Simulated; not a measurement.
AlNH5Cl: geometry relaxation

The run: geometry relaxation of AlNH5Cl. Method and program: RKS PBE-D4/def2-SVP.

The input holds or restrains some coordinates. It belongs to a series of runs on one base structure; here: pulled along the bonds that form and break, towards end A. Figures and captions count atoms from 1; the log counts them from 0 in places.

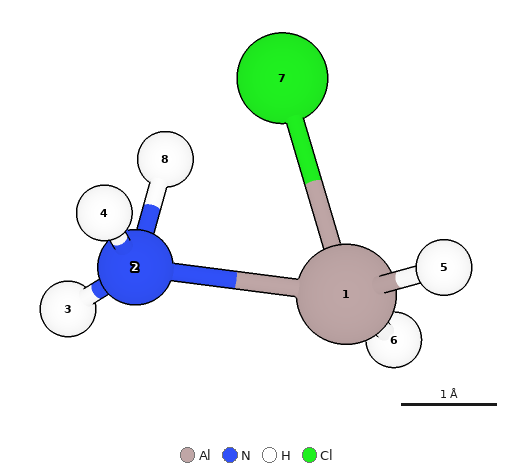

Figure 1. The structure as given in the input (ball-and-stick view, seen at a tilt; atoms are numbered from 1 in the order of the input). Sticks mark near contacts. Bond lengths as drawn: Al–Cl 2.53 Å, Al–H 1.56 Å, Al–N 2.27 Å and H–N 1.06 to 1.32 Å.

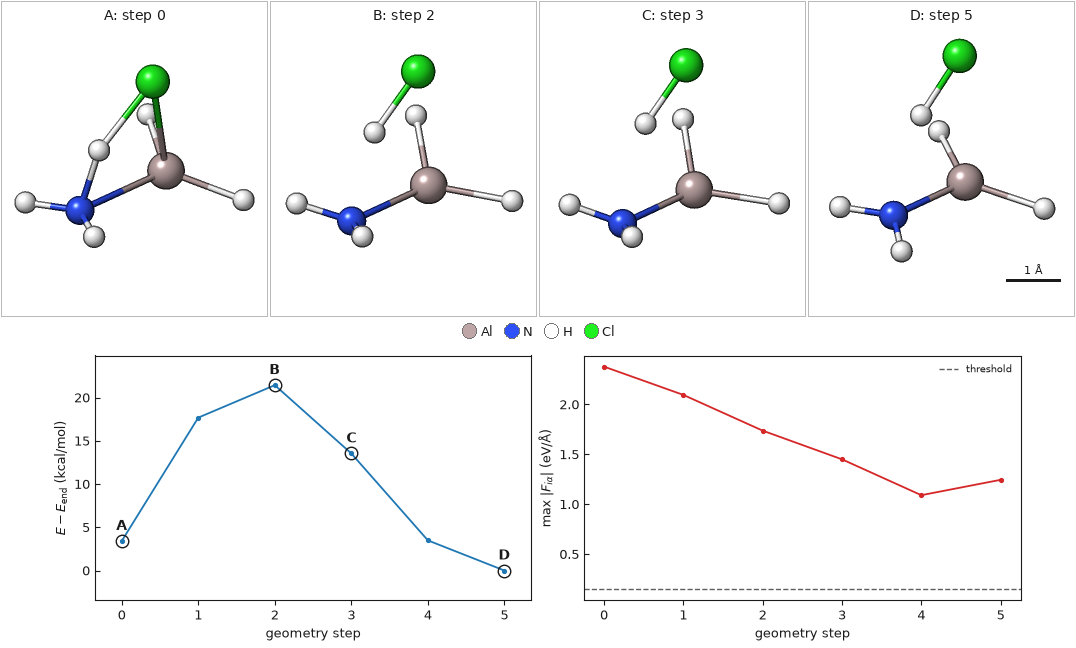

Figure 2. Frames of the restrained relaxation (ball-and-stick view, seen at a tilt) above the curves, on which the letters mark them (the first geometry is step 0 here and step 1 in the log).

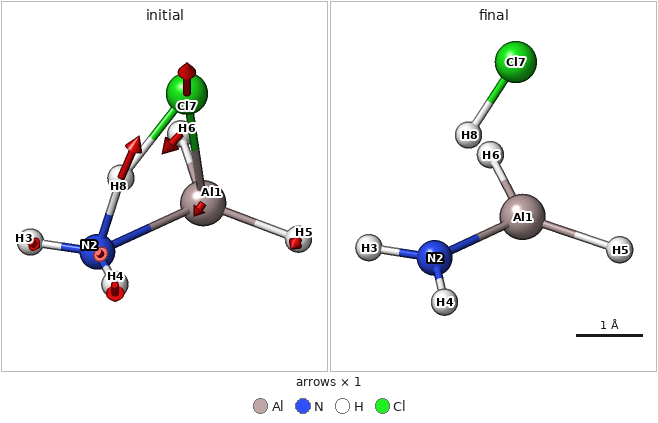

Figure 3. Before (left) and after (right) the restrained relaxation, at one scale (ball-and-stick view, seen at a tilt). The red arrows give the displacements, at true length. The atom that moves furthest after the best rigid fit is H8 (0.76 Å). By element the largest moves are H 0.76 Å, Cl 0.75 Å, N 0.32 Å, Al 0.26 Å. Among the contacts that change: N2–H8 1.317 → 2.246 Å, Al1–Cl7 2.530 → 3.427 Å, Al1–N2 2.270 → 1.880 Å, Cl7–H8 1.641 → 1.344 Å. Bonds break: Al1–Cl7 (2.53 → 3.43 Å). Among the angles that change: H3–N2–H4 120.0° → 110.0°, H5–Al1–H6 120.0° → 127.8°, Al1–N2–H3 120.0° → 124.6°. The energy falls by 3.41 kcal/mol in 5 geometry steps. Largest force component: 2.4 eV/Å at the start, 1.2 eV/Å at the end. (Atoms are counted from 1 in the order of the input.)

The input and output of the run follow.

## The input
```yaml
crystal:
  periodic: [false, false, false]
  atoms:
    - { symbol: Al, position_ang: [0.0, 0.0, 0.0] }
    - { symbol: "N", position_ang: [0.0, 0.0, 2.27] }
    - { symbol: H, position_ang: [-0.877, -0.2713, 2.8] }
    - { symbol: H, position_ang: [0.877, 0.2713, 2.8] }
    - { symbol: H, position_ang: [1.351, 0.0, -0.78] }
    - { symbol: H, position_ang: [-1.351, 0.0, -0.78] }
    - { symbol: Cl, position_ang: [-0.3164, 2.38, 0.7978] }
    - { symbol: H, position_ang: [-0.1701, 1.2795, 2.0062] }
basis:
  gaussian: { orbitals: def2-SVP }
hamiltonian:
  xc: pbe
  dispersion: d4
relax:
  f_tol: 0.15
  max_steps: 25
  restrain:
    - { distance: [0, 6], at: 3.43, k: 30.0 }
    - { distance: [7, 1], at: 2.26, k: 30.0 }
    - { distance: [0, 1], at: 1.92, k: 30.0 }
    - { distance: [7, 6], at: 1.37, k: 30.0 }
```

Run as:
```bash
dft run input.yaml --threads 1 --pin off --max-ram 2048MiB --backend cpu --events-out ev --progress --plain --runs-dir out
```

## Log
```
The last accepted step is kept in [file] (removed where the run ends without a failure and the disk answers)
Engine: dft, x86_64-unknown-linux-gnu
Functional definition: PBE
  parameter kappa = 0.804
  parameter beta = 0.06672455060314922
  exchange = pbe_x(kappa = kappa, mu = beta*pi^2/3)
  correlation = pbe_c(beta = beta)
850 factors; their error is unknown
mean field evaluation 1: about -20666.7319 eV, gradient 5.5e1 eV
mean field evaluation 2: about -20640.7290 eV, gradient 1.1e2 eV
mean field evaluation 4: about -20673.3373 eV, gradient 6.1e0 eV
mean field evaluation 8: about -20673.4530 eV, gradient 3.0e-1 eV
mean field evaluation 16: about -20673.4073 eV, gradient 1.2e-4 eV
mean field -20673.40726276 eV, -759.7337039677 hartree, gradient 2.6e-5 eV, S^2 0.000000; 0 other end points of the search recorded, 0 dependent functions left out
the calculation of the forces begins
reference -20673.40730096 eV, -759.7337053713 hartree; 21, 21 occupied and 54, 54 virtual orbitals, 850 factors
relax step   1: F+E_penalty+E_count = -20673.54354880 eV  Δ(F+E_penalty+E_count) = +0.000e0 eV  max|allowed force component| = 2.379e0 eV/Å  E_restraint = 28.41457898 eV  max|allowed force component, restraints' pulls added| = 3.071e1 eV/Å  Δτ_max = 0.0000 Å  (26 SCF iters, accepted)
  distance Al 0 - Cl 6 = 2.5300 Å
  distance H 7 - N 1 = 1.3174 Å
  distance Al 0 - N 1 = 2.2700 Å
  distance H 7 - Cl 6 = 1.6410 Å
these checks for a lower state are left out or cut short: starts, cluster_reference, orbital_swaps, neighbouring_geometries, increment
850 factors; their error is unknown
mean field -20672.79090269 eV, -759.7110531528 hartree, gradient 8.9e-6 eV, S^2 0.000000; 0 other end points of the search recorded, 0 dependent functions left out
the calculation of the forces begins
reference -20672.79094134 eV, -759.7110545733 hartree; 21, 21 occupied and 54, 54 virtual orbitals, 850 factors
relax step   2: F+E_penalty+E_count = -20672.92471652 eV  Δ(F+E_penalty+E_count) = +6.188e-1 eV  max|allowed force component| = 2.096e0 eV/Å  E_restraint = 12.13543202 eV  max|allowed force component, restraints' pulls added| = 2.153e1 eV/Å  Δτ_max = 0.1949 Å  (32 SCF iters, accepted)
  distance Al 0 - Cl 6 = 2.8679 Å
  distance H 7 - N 1 = 1.6210 Å
  distance Al 0 - N 1 = 2.1661 Å
  distance H 7 - Cl 6 = 1.5253 Å
these checks for a lower state are left out or cut short: starts, cluster_reference, orbital_swaps, neighbouring_geometries, increment
850 factors; their error is unknown
mean field evaluation 32: about -20672.6320 eV, gradient 1.0e-3 eV
mean field -20672.63196917 eV, -759.7052124536 hartree, gradient 6.5e-6 eV, S^2 0.000000; 0 other end points of the search recorded, 0 dependent functions left out
the calculation of the forces begins
reference -20672.63200767 eV, -759.7052138687 hartree; 21, 21 occupied and 54, 54 virtual orbitals, 850 factors
relax step   3: F+E_penalty+E_count = -20672.76188473 eV  Δ(F+E_penalty+E_count) = +1.628e-1 eV  max|allowed force component| = 1.738e0 eV/Å  E_restraint = 3.12368710 eV  max|allowed force component, restraints' pulls added| = 1.010e1 eV/Å  Δτ_max = 0.1948 Å  (32 SCF iters, accepted)
  distance Al 0 - Cl 6 = 3.1212 Å
  distance H 7 - N 1 = 1.9550 Å
  distance Al 0 - N 1 = 2.0561 Å
  distance H 7 - Cl 6 = 1.4065 Å
these checks for a lower state are left out or cut short: starts, cluster_reference, orbital_swaps, neighbouring_geometries, increment
850 factors; their error is unknown
mean field -20672.97905507 eV, -759.7179676253 hartree, gradient 2.5e-5 eV, S^2 0.000000; 0 other end points of the search recorded, 0 dependent functions left out
the calculation of the forces begins
reference -20672.97909322 eV, -759.7179690271 hartree; 21, 21 occupied and 54, 54 virtual orbitals, 850 factors
relax step   4: F+E_penalty+E_count = -20673.10453333 eV  Δ(F+E_penalty+E_count) = -3.426e-1 eV  max|allowed force component| = 1.450e0 eV/Å  E_restraint = 0.10540199 eV  max|allowed force component, restraints' pulls added| = 2.439e0 eV/Å  Δτ_max = 0.1944 Å  (32 SCF iters, accepted)
  distance Al 0 - Cl 6 = 3.3604 Å
  distance H 7 - N 1 = 2.2266 Å
  distance Al 0 - N 1 = 1.9203 Å
  distance H 7 - Cl 6 = 1.3373 Å
these checks for a lower state are left out or cut short: starts, cluster_reference, orbital_swaps, neighbouring_geometries, increment
850 factors; their error is unknown
mean field -20673.41850141 eV, -759.7341169805 hartree, gradient 2.0e-5 eV, S^2 0.000000; 0 other end points of the search recorded, 0 dependent functions left out
the calculation of the forces begins
reference -20673.41854054 eV, -759.7341184185 hartree; 21, 21 occupied and 54, 54 virtual orbitals, 850 factors
relax step   5: F+E_penalty+E_count = -20673.54026868 eV  Δ(F+E_penalty+E_count) = -4.357e-1 eV  max|allowed force component| = 1.091e0 eV/Å  E_restraint = 0.02523200 eV  max|allowed force component, restraints' pulls added| = 1.094e0 eV/Å  Δτ_max = 0.1989 Å  (32 SCF iters, accepted)
  distance Al 0 - Cl 6 = 3.4127 Å
  distance H 7 - N 1 = 2.2495 Å
  distance Al 0 - N 1 = 1.8878 Å
  distance H 7 - Cl 6 = 1.3546 Å
these checks for a lower state are left out or cut short: starts, cluster_reference, orbital_swaps, neighbouring_geometries, increment
850 factors; their error is unknown
mean field -20673.57005830 eV, -759.7396865934 hartree, gradient 1.8e-5 eV, S^2 0.000000; 0 other end points of the search recorded, 0 dependent functions left out
the calculation of the forces begins
reference -20673.57009724 eV, -759.7396880246 hartree; 21, 21 occupied and 54, 54 virtual orbitals, 850 factors
relax step   6: F+E_penalty+E_count = -20673.69149952 eV  Δ(F+E_penalty+E_count) = -1.512e-1 eV  max|allowed force component| = 1.245e0 eV/Å  E_restraint = 0.03692544 eV  max|allowed force component, restraints' pulls added| = 1.473e-1 eV/Å  Δτ_max = 0.1957 Å  (26 SCF iters, accepted)
  distance Al 0 - Cl 6 = 3.4267 Å
  distance H 7 - N 1 = 2.2460 Å
  distance Al 0 - N 1 = 1.8802 Å
  distance H 7 - Cl 6 = 1.3441 Å
850 factors; their error is unknown
mean field evaluation 64: about -20673.5909 eV, gradient 2.8e0 eV
mean field -20673.57005830 eV, -759.7396865934 hartree, gradient 2.0e-5 eV, S^2 0.000000; 1 other end points of the search recorded, 0 dependent functions left out
the calculation of the forces begins
reference -20673.57009724 eV, -759.7396880246 hartree; 21, 21 occupied and 54, 54 virtual orbitals, 850 factors
Total energy: -20673.69153846 eV, -759.7441509071 hartree
Atom 0 at     0.018778    -0.194279     0.156752 Å, force    -0.035359     0.174173     1.245156 eV/Å
Atom 1 at     0.017775    -0.221285     2.036753 Å, force    -0.024063     0.396622    -1.195608 eV/Å
Atom 2 at    -0.804500    -0.422154     2.615379 Å, force     0.046372    -0.018137    -0.056118 eV/Å
Atom 3 at     0.860640    -0.198050     2.620783 Å, force    -0.052533    -0.044740    -0.061771 eV/Å
Atom 4 at     1.437334    -0.034301    -0.552163 Å, force    -0.020881    -0.042966     0.030450 eV/Å
Atom 5 at    -1.405675    -0.363957    -0.537896 Å, force     0.032694    -0.043415     0.015498 eV/Å
Atom 6 at    -0.352458     3.102945     1.012876 Å, force     0.046026    -0.589694     0.287637 eV/Å
Atom 7 at    -0.258393     1.990581     1.761514 Å, force     0.007743     0.168157    -0.265244 eV/Å
Dipole moment:     0.039750    -0.360946     0.381193 e Å
```

## Trajectory as extended XYZ (Å, eV, eV/Å), 6 frames, from step=1 to step=6
```
8
Properties=species:S:1:pos:R:3:forces:R:3 step=1 energy=-20673.54355
Al    0.0000    0.0000    0.0000   -0.1906   2.0576   1.9027
N     0.0000    0.0000    2.2700   -0.2299   2.3793  -1.3432
H    -0.8770   -0.2713    2.8000    1.5285   0.1336  -0.1120
H     0.8770    0.2713    2.8000   -1.0668  -1.3430  -0.0375
H     1.3510    0.0000   -0.7800    0.5820  -0.4110   0.1236
H    -1.3510    0.0000   -0.7800   -0.5523  -0.6923   0.0581
Cl   -0.3164    2.3800    0.7978    0.2089   0.0759  -0.6735
H    -0.1701    1.2795    2.0062   -0.2797  -2.2001   0.0819
8
Properties=species:S:1:pos:R:3:forces:R:3 step=2 energy=-20672.92472
Al    0.0185   -0.1670    0.0464   -0.3726   1.7430   2.0960
N     0.0254   -0.1294    2.2121   -0.0386   1.7467  -0.7854
H    -0.8584   -0.2752    2.7924    1.5044   0.0289  -0.6451
H     0.8581    0.2475    2.7885   -1.4344  -1.2806  -0.8161
H     1.3573   -0.0081   -0.7762    0.3700  -0.3777   0.2481
H    -1.3513   -0.0120   -0.7741   -0.0781  -0.6023   0.3697
Cl   -0.3363    2.5515    0.8882    0.2152  -0.7242   0.4502
H    -0.1999    1.4520    1.9366   -0.1659  -0.5337  -0.9174
8
Properties=species:S:1:pos:R:3:forces:R:3 step=3 energy=-20672.76188
Al    0.0326   -0.2998    0.1041   -0.3951   1.5943   1.7378
N     0.0542   -0.2764    2.1600    0.0089   1.6590   0.2068
H    -0.8360   -0.2761    2.7744    1.5335  -0.2109  -1.2325
H     0.8309    0.2277    2.7641   -1.5395  -1.5328  -1.5145
H     1.3584   -0.0139   -0.7689    0.0910  -0.4520   0.4537
H    -1.3461   -0.0204   -0.7633    0.2837  -0.6767   0.6235
Cl   -0.3519    2.6791    0.9523    0.1460  -0.7044   0.7549
H    -0.2286    1.6393    1.8913   -0.1285   0.3236  -1.0297
8
Properties=species:S:1:pos:R:3:forces:R:3 step=4 energy=-20673.10453
Al    0.0404   -0.3792    0.1751   -0.2478   1.4503   0.7460
N     0.0676   -0.3608    2.0951   -0.0984   1.2925   0.2265
H    -0.7894   -0.3018    2.7075    0.6224  -0.3879  -0.9040
H     0.7937    0.1519    2.6861   -0.5343  -1.0694  -1.0802
H     1.3588   -0.0538   -0.7234   -0.0090  -0.4647   0.5222
H    -1.3262   -0.0760   -0.7104    0.2608  -0.6572   0.6244
Cl   -0.3726    2.8489    1.0125    0.0676  -0.3135   0.3767
H    -0.2589    1.8303    1.8715   -0.0614   0.1500  -0.5116
8
Properties=species:S:1:pos:R:3:forces:R:3 step=5 energy=-20673.54027
Al    0.0310   -0.2232    0.1579   -0.0486   0.2540   0.8631
N     0.0477   -0.3214    2.0431    0.4260   1.0910   0.0920
H    -0.7877   -0.3569    2.6630    0.3664  -0.1138  -0.5451
H     0.8515   -0.0072    2.6632   -0.8475  -0.6389  -0.9722
H     1.4385   -0.1359   -0.6307   -0.1839  -0.0628   0.2857
H    -1.3890   -0.2208   -0.6197    0.2271  -0.1690   0.2884
Cl   -0.3841    3.0398    1.0673    0.0756  -0.7750   0.3994
H    -0.2944    1.8851    1.7699   -0.0150   0.4146  -0.4114
8
Properties=species:S:1:pos:R:3:forces:R:3 step=6 energy=-20673.69150
Al    0.0188   -0.1943    0.1568   -0.0354   0.1742   1.2452
N     0.0178   -0.2213    2.0368   -0.0241   0.3966  -1.1956
H    -0.8045   -0.4222    2.6154    0.0464  -0.0181  -0.0561
H     0.8606   -0.1981    2.6208   -0.0525  -0.0447  -0.0618
H     1.4373   -0.0343   -0.5522   -0.0209  -0.0430   0.0305
H    -1.4057   -0.3640   -0.5379    0.0327  -0.0434   0.0155
Cl   -0.3525    3.1029    1.0129    0.0460  -0.5897   0.2876
H    -0.2584    1.9906    1.7615    0.0077   0.1682  -0.2652
```

## Summary

| quantity | value |
| --- | --- |
| outcome | converged under the restraints of the input |
| total energy | −20673.6915 eV |
| mean-field energy | −20673.5701 eV |
| largest force (length of the vector) at the end, held atoms and coordinates included | 1.260 eV/Å |
| hardware | 1 thread of AMD EPYC (Zen 3), 24 GiB of memory available, shared host |
| wall time | 10 s |
| peak memory | 0.15 GiB |
